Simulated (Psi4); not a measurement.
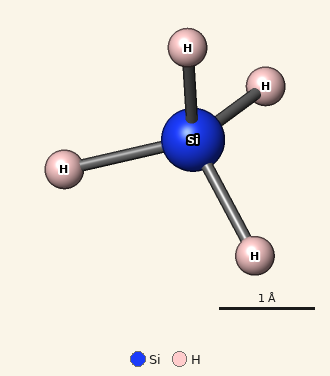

The input geometry (ball-and-stick view, seen at a tilt). Bond lengths as drawn: H–Si 1.46 Å.

Geometry relaxation, with input and output: SiH4 (part 1 of 3)

The run: geometry relaxation of SiH4, SMILES [H][Si]([H])([H])[H]. Method and program: PBE0/def2-TZVP, RKS (Psi4 1.11).

The geometry comes from this level: GFN2-xTB.

## Log
```
Psi4 1.11 release

gradient() will perform analytic gradient computation.

   => Loading Basis Set <=

    Name: DEF2-TZVP
    Role: ORBITAL
    Keyword: BASIS

         ---------------------------------------------------------
                                   SCF
                              RKS Reference
                        1 Threads,   1525 MiB Core
         ---------------------------------------------------------

  ==> Geometry <==

    Molecular point group: c1
    Full point group: C1

    Geometry (in Angstrom), charge = 0, multiplicity = 1:

       Center              X                  Y                   Z               Mass
    ------------   -----------------  -----------------  -----------------  -----------------
         SI           0.000006136980     0.000009330690     0.000014326015    27.976926534650
         H            0.000006136980     0.000009330690     1.460976326015     1.007825032230
         H            0.000006136980     1.377197648716    -0.487360681704     1.007825032230
         H           -1.192799818744    -0.688845488844    -0.486983864791     1.007825032230
         H            1.192617184012    -0.688620507768    -0.487029465487     1.007825032230

  Running in c1 symmetry.

  Rotational constants: A =      2.93948  B =      2.93904  C =      2.93863 [cm^-1]
  Rotational constants: A =  88123.47734  B =  88110.26235  C =  88097.78334 [MHz]
  Nuclear repulsion =   21.615743529002931

  Charge       = 0
  Multiplicity = 1
  Electrons    = 18
  Nalpha       = 9
  Nbeta        = 9

  ==> Algorithm <==

  SCF Algorithm Type is DF.
  DIIS enabled.
  MOM disabled.
  Fractional occupation disabled.
  Guess Type is SAD.
  Energy threshold   = 1.00e-08
  Density threshold  = 1.00e-08
  Integral threshold = 1.00e-12

  ==> Primary Basis <==

  Basis Set: DEF2-TZVP
    Blend: DEF2-TZVP
    Number of shells: 29
    Number of basis functions: 61
    Number of Cartesian functions: 66
    Spherical Harmonics?: true
    Max angular momentum: 3

  ==> DFT Potential <==

   => LibXC <=

    Version 7.1.2

   => Composite Functional: PBE0 <=

    PBE0 Hyb-GGA Exchange-Correlation Functional

    Deriv               =              1
    GGA                 =           TRUE
    Meta                =          FALSE

    Exchange Hybrid     =           TRUE
    MP2 Hybrid          =          FALSE

   => Exchange Functionals <=

    0.7500   Perdew, Burke & Ernzerhof

   => Exact (HF) Exchange <=

    0.2500               HF

   => Correlation Functionals <=

    1.0000   Perdew, Burke & Ernzerhof

   => LibXC Density Thresholds  <==

    XC_HYB_GGA_XC_PBEH:  1.00E-15

   => Molecular Quadrature <=

    Radial Scheme          =       TREUTLER
    Pruning Scheme         =           NONE
    Nuclear Scheme         =       TREUTLER

    Blocking Scheme        =         OCTREE
    BS radius alpha        =              1
    Pruning alpha          =              1
    Radial Points          =             75
    Spherical Points       =            302
    Total Points           =         109462
    Total Blocks           =            862
    Max Points             =            256
    Max Functions          =             61
    Weights Tolerance      =       1.00E-15

   => Loading Basis Set <=

    Name: (DEF2-TZVP AUX)
    Role: JKFIT
    Keyword: DF_BASIS_SCF

  ==> Integral Setup <==

  DFHelper Memory: AOs need 0.007 GiB; user supplied 0.937 GiB.
  SCF_SUBTYPE=INCORE selected. In-core MEM_DF algorithm will be used.
  Using in-core AOs.

  ==> MemDFJK: Density-Fitted J/K Matrices <==

    J tasked:                   Yes
    K tasked:                   Yes
    wK tasked:                   No
    Memory [MiB]:               959
    Algorithm:                 Core
    Schwarz Cutoff:           1E-12
    Mask sparsity (%):       0.0000
    Fitting Condition:        1E-10

   => Auxiliary Basis Set <=

  Basis Set: (DEF2-TZVP AUX)
    Blend: DEF2-UNIVERSAL-JKFIT
    Number of shells: 62
    Number of basis functions: 200
    Number of Cartesian functions: 235
    Spherical Harmonics?: true
    Max angular momentum: 4

  Cached 100.0% of DFT collocation blocks in 0.180 [GiB].

  Minimum eigenvalue in the overlap matrix is 9.4346559000E-03.
  Reciprocal condition number of the overlap matrix is 1.8949146424E-03.
    Using symmetric orthogonalization.

  ==> Pre-Iterations <==

  SCF Guess: Superposition of Atomic Densities via on-the-fly atomic UHF (no occupation information).

   -------------------------
    Irrep   Nso     Nmo
   -------------------------
     A         61      61
   -------------------------
    Total      61      61
   -------------------------

  ==> Iterations <==

                           Total Energy        Delta E     RMS |[F,P]|

   @DF-RKS iter SAD:  -291.39177795644679   -2.91392e+02   0.00000e+00
   @DF-RKS iter   1:  -291.71699483359748   -3.25217e-01   5.12743e-03 DIIS/ADIIS
   @DF-RKS iter   2:  -291.74126377368270   -2.42689e-02   3.33451e-03 DIIS/ADIIS
   @DF-RKS iter   3:  -291.75523455994227   -1.39708e-02   1.02107e-04 DIIS/ADIIS
   @DF-RKS iter   4:  -291.75524760941323   -1.30495e-05   1.19176e-05 DIIS
   @DF-RKS iter   5:  -291.75524806246500   -4.53052e-07   2.95139e-06 DIIS
   @DF-RKS iter   6:  -291.75524808301077   -2.05458e-08   1.32893e-07 DIIS
   @DF-RKS iter   7:  -291.75524808307006   -5.92877e-11   7.88494e-09 DIIS
  Energy and wave function converged.

  ==> Post-Iterations <==

   Electrons on quadrature grid:
      Ntotal   =   17.9999963269 ; deviation = -3.673e-06

    Orbital Energies [Eh]
    ---------------------

    Doubly Occupied:

       1A    -66.231995     2A     -5.317762     3A     -3.650961
       4A     -3.650961     5A     -3.650960     6A     -0.565668
       7A     -0.364341     8A     -0.364323     9A     -0.364300

    Virtual:

      10A      0.041685    11A      0.041693    12A      0.041717
      13A      0.068072    14A      0.176476    15A      0.176486
      16A      0.176490    17A      0.189202    18A      0.189207
      19A      0.291075    20A      0.316754    21A      0.316755
      22A      0.316773    23A      0.459427    24A      0.575836
      25A      0.575869    26A      0.575889    27A      0.897858
      28A      0.897876    29A      0.897896    30A      0.959169
      31A      0.959171    32A      1.029417    33A      1.029429
      34A      1.029468    35A      1.098929    36A      1.098948
      37A      1.098965    38A      1.207033    39A      1.352449
      40A      1.352485    41A      1.352491    42A      1.858747
      43A      1.858812    44A      1.877024    45A      1.877050
      46A      1.877132    47A      2.067821    48A      2.067964
      49A      2.068159    50A      2.255823    51A      2.390333
      52A      2.390476    53A      2.390622    54A      2.616451
      55A      2.843786    56A      2.843901    57A      2.843938
      58A      6.202154    59A      6.202233    60A      6.202276
      61A     10.763644

    Final Occupation by Irrep:
              A
    DOCC [     9 ]
    NA   [     9 ]
    NB   [     9 ]

  @DF-RKS Final Energy:  -291.75524808307006

   => Energetics <=

    Nuclear Repulsion Energy =             21.6157435290029305
    One-Electron Energy =                -446.4988387682378175
    Two-Electron Energy =                 149.9535467928337198
    DFT Exchange-Correlation Energy =     -16.8256996366688902
    Empirical Dispersion Energy =           0.0000000000000000
    VV10 Nonlocal Energy =                  0.0000000000000000
    Total Energy =                       -291.7552480830700574

Computation Completed

Properties will be evaluated at   0.000000,   0.000000,   0.000000 [a0]

Properties computed using the SCF density matrix

 Multipole Moments:

 ------------------------------------------------------------------------------------
     Multipole            Electronic (a.u.)      Nuclear  (a.u.)        Total (a.u.)
 ------------------------------------------------------------------------------------

 L = 1.  Multiply by 2.5417464519 to convert [e a0] to [Debye]
 Dipole X            :          0.0002562           -0.0001596            0.0000966
 Dipole Y            :          0.0003568           -0.0002426            0.0001142
 Dipole Z            :          0.0005442           -0.0003725            0.0001717
 Magnitude           :                                                    0.0002277

 ------------------------------------------------------------------------------------

	total time  =          2 seconds =       0.03 minutes

         ------------------------------------------------------------
                                   SCF GRAD
         ------------------------------------------------------------

  ==> Geometry <==

    Molecular point group: c1
    Full point group: C1

    Geometry (in Angstrom), charge = 0, multiplicity = 1:

       Center              X                  Y                   Z               Mass
    ------------   -----------------  -----------------  -----------------  -----------------
         SI           0.000006136980     0.000009330690     0.000014326015    27.976926534650
         H            0.000006136980     0.000009330690     1.460976326015     1.007825032230
         H            0.000006136980     1.377197648716    -0.487360681704     1.007825032230
         H           -1.192799818744    -0.688845488844    -0.486983864791     1.007825032230
         H            1.192617184012    -0.688620507768    -0.487029465487     1.007825032230

  Nuclear repulsion =   21.615743529002931

  ==> Basis Set <==

  Basis Set: DEF2-TZVP
    Blend: DEF2-TZVP
    Number of shells: 29
    Number of basis functions: 61
    Number of Cartesian functions: 66
    Spherical Harmonics?: true
    Max angular momentum: 3

  ==> DFJKGrad: Density-Fitted SCF Gradients <==

    Gradient:                    1
    J tasked:                  Yes
    K tasked:                  Yes
    wK tasked:                  No
    Integrals threads:           1
    Memory [MiB]:             1144
    Schwarz Cutoff:          1E-12
    Fitting Condition:       1E-10

   => Auxiliary Basis Set <=

  Basis Set: (DEF2-TZVP AUX)
    Blend: DEF2-UNIVERSAL-JKFIT
    Number of shells: 62
    Number of basis functions: 200
    Number of Cartesian functions: 235
    Spherical Harmonics?: true
    Max angular momentum: 4

   => Molecular Quadrature <=

    Radial Scheme          =       TREUTLER
    Pruning Scheme         =           NONE
    Nuclear Scheme         =       TREUTLER

    Blocking Scheme        =         OCTREE
    BS radius alpha        =              1
    Pruning alpha          =              1
    Radial Points          =             75
    Spherical Points       =            302
    Total Points           =         109462
    Total Blocks           =            862
    Max Points             =            256
    Max Functions          =             61
    Weights Tolerance      =       1.00E-15

  -Total Gradient:
     Atom            X                  Y                   Z
    ------   -----------------  -----------------  -----------------
       1        0.000075238279     0.000004841406    -0.000011265736
       2       -0.000000743836    -0.000010630093    -0.009017463460
       3        0.000005480166    -0.008536949809     0.003001058626
       4        0.007364298622     0.004246673534     0.002997495865
       5       -0.007440909732     0.004296235420     0.003027788619

	total time  =          1 seconds =       0.02 minutes

    			-----------------------------------------

    			 OPTKING 3.0: for geometry optimizations

    			        with contributions from

    			-----------------------------------------

	                            ===> Fragment 1 <==

	 Z (Atomic Numbers)          Masses                          Geom
	      14.000000            27.976927          0.00001160  0.00001763  0.00002707
	       1.000000             1.007825          0.00001160  0.00001763  2.76084513
	       1.000000             1.007825          0.00001160  2.60252638 -0.92097821
	       1.000000             1.007825         -2.25406498 -1.30172932 -0.92026613
	       1.000000             1.007825          2.25371985 -1.30130416 -0.92035230

	 - Coordinate -           - BOHR/RAD -       - ANG/DEG -
	 R(1,2)           =         2.760818           1.460962
	 R(1,3)           =         2.760671           1.460884
	 R(1,4)           =         2.760860           1.460984
	 R(1,5)           =         2.760387           1.460734
	 B(2,1,3)         =         1.910934         109.488430
	 B(2,1,4)         =         1.910636         109.471367
	 B(2,1,5)         =         1.910729         109.476731
	 B(3,1,4)         =         1.910578         109.468070
	 B(3,1,5)         =         1.910474         109.462080
	 B(4,1,5)         =         1.910449         109.460641
	 O(2,1,3,4)       =         0.955041          54.719828
	 O(2,1,3,5)       =        -0.955000         -54.717461
	 O(2,1,4,5)       =         0.955310          54.735243
	 O(3,1,2,4)       =        -0.955070         -54.721475
	 O(3,1,2,5)       =         0.955128          54.724782
	 O(3,1,4,5)       =        -0.955623         -54.753187
	 O(4,1,2,3)       =         0.955219          54.730008
	 O(4,1,2,5)       =        -0.955451         -54.743288
	 O(4,1,3,5)       =         0.955636          54.753907
	 O(5,1,2,3)       =        -0.955230         -54.730633
	 O(5,1,2,4)       =         0.955404          54.740605
	 O(5,1,3,4)       =        -0.955688         -54.756903

	        --- Internal Coordinate Step in ANG or DEG, aJ/ANG or AJ/DEG ---
	-------------------------------------------------------------------------------
	           Coordinate      Previous         Force          Change          New
	           ----------      --------        ------          ------        ------
	               R(1,2)       1.46096        0.07429        0.02528       1.48624
	               R(1,3)       1.46088        0.07455        0.02536       1.48625
	               R(1,4)       1.46098        0.07426        0.02527       1.48626
	               R(1,5)       1.46073        0.07506        0.02553       1.48626
	             B(2,1,3)     109.48843       -0.00000       -0.00727     109.48116
	             B(2,1,4)     109.47137        0.00000        0.00040     109.47177
	             B(2,1,5)     109.47673       -0.00000       -0.00144     109.47530
	             B(3,1,4)     109.46807        0.00000        0.00092     109.46899
	             B(3,1,5)     109.46208        0.00000        0.00469     109.46677
	             B(4,1,5)     109.46064        0.00000        0.00270     109.46334
	           O(2,1,3,4)      54.71983        0.00000        0.00641      54.72624
	           O(2,1,3,5)     -54.71746       -0.00000       -0.00636     -54.72382
	           O(2,1,4,5)      54.73524       -0.00000       -0.00031      54.73493
	           O(3,1,2,4)     -54.72148       -0.00000       -0.00615     -54.72763
	           O(3,1,2,5)      54.72478        0.00000        0.00330      54.72808
	           O(3,1,4,5)     -54.75319        0.00000        0.00695     -54.74623
	           O(4,1,2,3)      54.73001        0.00000        0.00232      54.73232
	           O(4,1,2,5)     -54.74329        0.00000        0.00238     -54.74091
	           O(4,1,3,5)      54.75391       -0.00000       -0.00596      54.74795
	           O(5,1,2,3)     -54.73063        0.00000       -0.00038     -54.73101
	           O(5,1,2,4)      54.74060       -0.00000       -0.00146      54.73914
	           O(5,1,3,4)     -54.75690        0.00000        0.00784     -54.74906
	-------------------------------------------------------------------------------

	                                 ==> Convergence Check <==

	Measures of convergence in internal coordinates in au.

	Criteria marked as inactive (o), active & met (*), and active & unmet ( ).
```

The Psi4 run behind this (5 atoms in its input) took 7.8 s of wall time on one thread of Intel Xeon 6975P-C (Granite Rapids). Command: `psi4 -n 1 h4si.in h4si.out`. The host was shared with other jobs.
